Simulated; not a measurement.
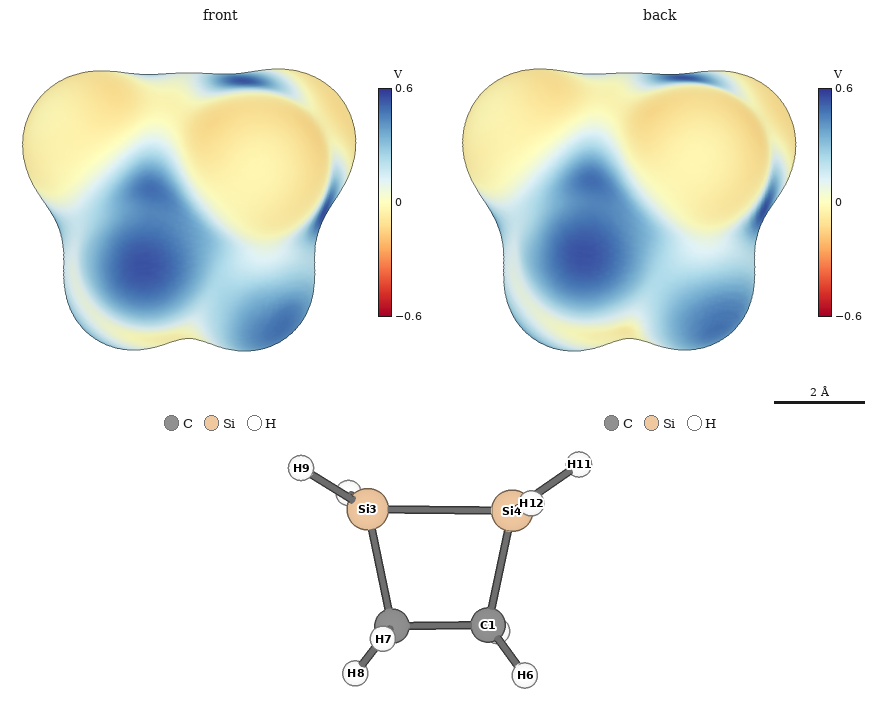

C2H8Si2. The electrostatic potential painted on the density surface at 0.001 e/bohr³, seen from the front and from behind; red is negative and blue positive. The bare structure is drawn below in the same view.

Geometry: PBE0-D4/def2-TZVP.

These are results of an electronic-structure code, RKS PBE0-D4/def2-TZVPP, not measurements.

```yaml
atoms:
  - { symbol: C, position_ang: [-0.8859, 0.4734, -0.6275] }
  - { symbol: C, position_ang: [-0.1700, 0.9782, 0.6545] }
  - { symbol: Si, position_ang: [1.3558, -0.1648, 0.5949] }
  - { symbol: Si, position_ang: [-0.2578, -1.3274, -0.6113] }
  - { symbol: H, position_ang: [-0.4709, 0.9720, -1.5093] }
  - { symbol: H, position_ang: [-1.9654, 0.6393, -0.6365] }
  - { symbol: H, position_ang: [-0.7583, 0.7165, 1.5399] }
  - { symbol: H, position_ang: [-0.0011, 2.0569, 0.6820] }
  - { symbol: H, position_ang: [1.9543, -0.6008, 1.8863] }
  - { symbol: H, position_ang: [2.4349, 0.4063, -0.2596] }
  - { symbol: H, position_ang: [-0.0423, -2.0054, -1.9190] }
  - { symbol: H, position_ang: [-1.1165, -2.1991, 0.2395] }
```

> Which sites attract a positive test charge, and which a negative one?

A positive charge is drawn to the negative regions and a negative charge to the positive ones. The most negative region (about −0.1 V) lies over H9, H10, H11 and H12, the most positive (about +0.5 V) over Si3, Si4, H5 and H7.

Run time: the PBE0-D4/def2-TZVPP single point behind this (12 atoms in its input) took 3 s on 4 threads of AMD EPYC 7R13. The command was `dft run in.yaml --threads 4 --pin off --events-out ev --progress --plain --max-ram 10444MiB`. The host was shared, and the program was a development build.
